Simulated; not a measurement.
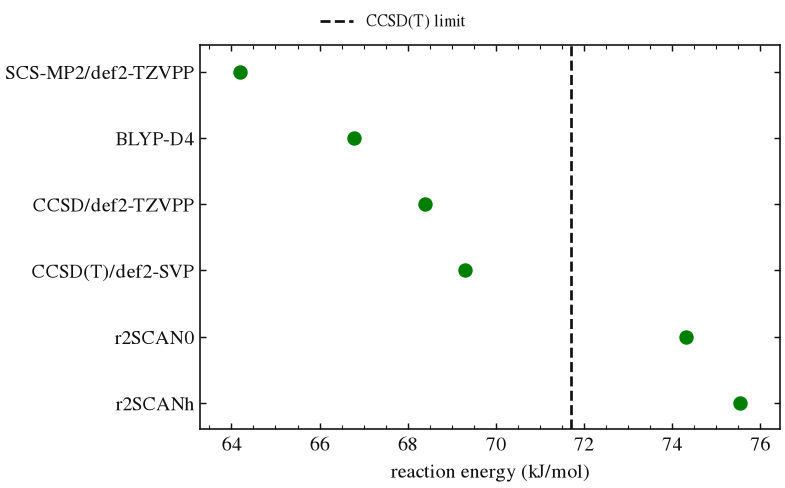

Electronic reaction energy of GaPH₄ ([PH2][GaH2]) + SiNH₅ (N[SiH3]) → SiPNH₆ ([SiH3]NP) + GaH₃ ([GaH3]) (SMILES in brackets) at several levels (functionals in def2-TZVPP unless a basis is named), isolated molecules at PBE0-D4 triple-zeta geometries, minima by their frequencies, no zero-point or thermal terms. The line is frozen-core CCSD(T) at the basis limit (MP2 extrapolated from triple and quadruple zeta, plus CCSD(T) less MP2 in a smaller set). No dispersion term is added to r2SCAN0 and r2SCANh. The distance of SCS-MP2/def2-TZVPP, CCSD/def2-TZVPP and CCSD(T)/def2-SVP to the limit includes basis error.

Question: What range do the values span, the line included?

Answer: From 64.2 kJ/mol (SCS-MP2/def2-TZVPP) to 75.5 kJ/mol (r2SCANh).

Question: What do zero-point energy and temperature add?

Answer: Zero-point change −7.6 kJ/mol; at 298.15 K and 1 bar the CCSD(T) limit plus thermal terms gives an enthalpy of reaction of 64.2 and a free energy of 70.1 kJ/mol (harmonic PBE0-D4 modes, ideal gas).

Caveats: no scalar relativity up to krypton; outer-core shells are correlated without core-valence functions, which makes the correlated values less sure.
